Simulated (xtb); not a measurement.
**CH4BFO (SMILES BOCF) at GFN1-xTB**

Wanted: a geometry optimisation of CH4BFO. 

The calculation is run with xtb 6.7.1.

3 further runs of the same task are left out: 3 set aside as unsound or not needed.

**1. The molecule**

CH4BFO has 8 atoms, charge 0, and is taken as a singlet. As SMILES, `BOCF`. Geometry: relaxed at PBE0-D4/def2-TZVP. This is one conformer, not always the lowest. The run starts from this shape.

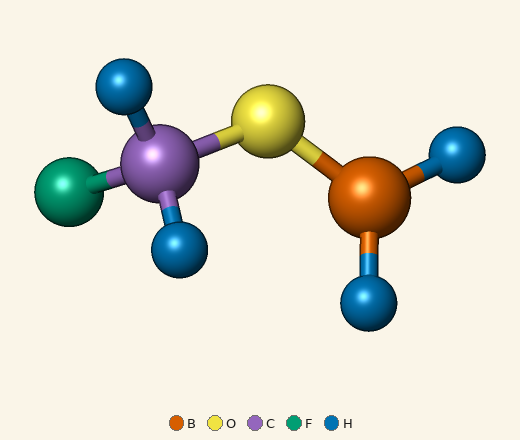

Viewed from a chosen angle; boron orange, oxygen yellow, carbon purple, fluorine teal, hydrogen blue.

**2. A structure relaxation at GFN1-xTB**

input.inp

```
$chrg 0
$spin 0
$end
```

mol.coord

```
$coord
     -1.692438717215      1.525953845635      1.087915329947  b
      0.394574814822      0.079557469847      1.330934109574  o
      1.472285623696     -1.114749440917     -0.742473394365  c
      0.802755657741     -3.602006966149     -0.710159077634  f
     -2.588735818125      1.868561192030     -0.968295666258  h
     -2.534122733123      2.424896563120      2.977074536735  h
      0.794629835405     -0.288372206618     -2.514280608815  h
      3.525284085489     -1.001554846052     -0.565972974325  h
$end
```

On the command line:

```console
$ xtb mol.coord -I input.inp -o vtight --gfn 1 > xtb.out 2> xtb.err
```

Output:

```text
* xtb version 6.7.1
[...]
          :  # basis functions                  24          :
[...]
          :  # electrons                        24          :
[...]
          :  Hamiltonian                  GFN1-xTB          :
[...]
          :  net charge                          0          :
          :  unpaired electrons                  0          :
[...]
   *** convergence criteria satisfied after 10 iterations ***
[...]
   *** GEOMETRY OPTIMIZATION CONVERGED AFTER 37 ITERATIONS ***
[...]
   *** convergence criteria satisfied after 3 iterations ***
[...]
         ::                     SUMMARY                     ::
         :::::::::::::::::::::::::::::::::::::::::::::::::::::
         :: total energy             -15.526509596050 Eh    ::
         :: gradient norm              0.000073989612 Eh/a0 ::
         :: HOMO-LUMO gap              5.806801442832 eV    ::
         ::.................................................::
         :: SCC energy               -15.618837143030 Eh    ::
         :: -> electrostatic           0.054367218469 Eh    ::
         :: repulsion energy           0.093846579950 Eh    ::
         :: dispersion energy         -0.001519032970 Eh    ::
         :: halogen bond corr.         0.000000000000 Eh    ::
         :: add. restraining           0.000000000000 Eh    ::
         :: total charge               0.000000000000 e     ::
         :::::::::::::::::::::::::::::::::::::::::::::::::::::
[...]
        12        2.0000           -0.4446001             -12.0982 (HOMO)
        13                         -0.2312041              -6.2914 (LUMO)
[...]
     #   Z sym  total        # sym  WBO       # sym  WBO       # sym  WBO
 ---------------------------------------------------------------------------
     1   5 b    3.159 --     2 o    1.192     6 h    0.961     5 h    0.959
     2   8 o    2.253 --     1 b    1.192     3 c    0.972
     3   6 c    3.827 --     2 o    0.972     7 h    0.962     8 h    0.962
                             4 f    0.901
     4   9 f    1.002 --     3 c    0.901
     5   1 h    1.000 --     1 b    0.959
     6   1 h    1.007 --     1 b    0.961
     7   1 h    1.022 --     3 c    0.962
     8   1 h    1.022 --     3 c    0.962
 ---------------------------------------------------------------------------
[...]
          | TOTAL ENERGY              -15.526509596050 Eh   |
          | GRADIENT NORM               0.000073989612 Eh/α |
          | HOMO-LUMO GAP               5.806801442832 eV   |
           -------------------------------------------------
[...]
```

Standard error:

```text
normal termination of xtb
```

Wall time 0.19 s (1 thread of Intel Xeon at 2.70GHz, shared host).

The path in brief:

```
step  energy from the first frame kept (eV)
   0                                 0.0000
   2                                -0.0061
   4                                -0.0216
   6                                -0.0234
   8                                -0.0272
  10                                -0.0309
  12                                -0.0362
  14                                -0.0417
  16                                -0.0435
  18                                -0.0541
  20                                -0.0630
  22                                -0.0657
  24                                -0.0723
  26                                -0.0769
  28                                -0.0813
  30                                -0.0832
  32                                -0.0836
  34                                -0.0837
  36                                -0.0837
```

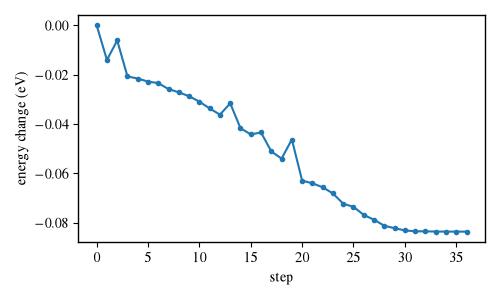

Energy along the run.

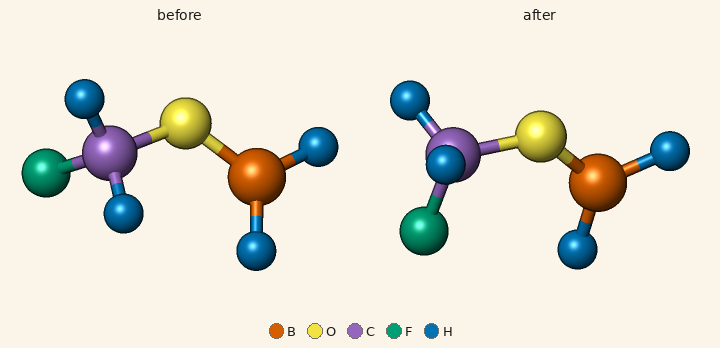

Before and after, at one scale.

After the run. Bond lengths: B1–O2 1.353 Å, O2–C3 1.378 Å, C3–F4 1.363 Å, B1–H5 1.186 Å, B1–H6 1.182 Å, C3–H7 1.101 Å, C3–H8 1.101 Å. Angles: B1–O2–C3 129.1°, O2–C3–F4 112.0°, O2–B1–H5 122.7°, O2–B1–H6 114.6°, O2–C3–H7 109.9°, O2–C3–H8 109.9°, F4–C3–H7 106.9°, F4–C3–H8 106.9°, H5–B1–H6 122.7°, H7–C3–H8 111.0°.

**3. Summary of results**

At GFN1-xTB:

| quantity | value |
| --- | --- |
| total energy at the end | -15.52651 Eh |
| dipole moment | 1.67 D |
| HOMO energy | -12.10 eV |
| LUMO energy | -6.29 eV |
| HOMO–LUMO gap | 5.81 eV |
| dispersion energy | -3.99 kJ/mol |

**Reading.** At the final geometry: Bond lengths: B1–O2 1.353 Å, O2–C3 1.378 Å, C3–F4 1.363 Å, B1–H5 1.186 Å, B1–H6 1.182 Å, C3–H7 1.101 Å, C3–H8 1.101 Å. Angles: B1–O2–C3 129.1°, O2–C3–F4 112.0°, O2–B1–H5 122.7°, O2–B1–H6 114.6°, O2–C3–H7 109.9°, O2–C3–H8 109.9°, F4–C3–H7 106.9°, F4–C3–H8 106.9°, H5–B1–H6 122.7°, H7–C3–H8 111.0°. The optimisation took 37 steps and changed the energy by -0.084 eV.
